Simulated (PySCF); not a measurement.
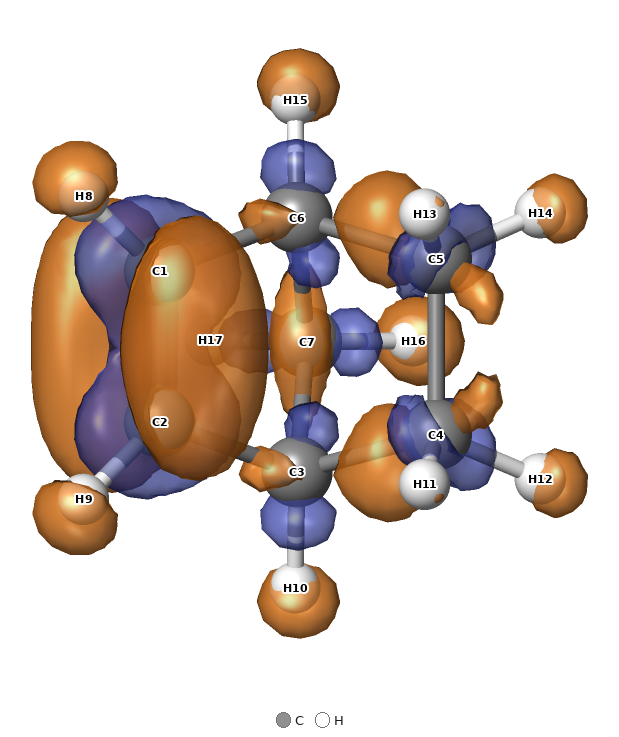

Figure. C$_{7}$H$_{10}$, SMILES `C1=CC2CCC1C2`. Fukui function f⁻ = ρ(N) − ρ(N−1) at fixed geometry, surfaces at ±0.03 e/Å³ (orange positive, blue negative).

PySCF calculation, LDA (SVWN)/def2-SVP, gas phase; geometry: GFN2-xTB. No frequency check shows the geometry to be a minimum.

Which atoms respond most to the removal of an electron?

f⁻ (Hirshfeld-condensed) is largest on C1 and C2 (0.17 each); the vertical ionisation energy is 9.00 eV (the stability of the cation's solution wasn't checked). Condensed values hint at sites of electrophilic attack but needn't mark the atom that reacts. Orbital relaxation makes it negative in places (0.24 e in all).

Run time: the PySCF run behind this (17 atoms in its input) needed 7.3 min on one thread of Arm Neoverse V2. The host was shared, so the time is rough.
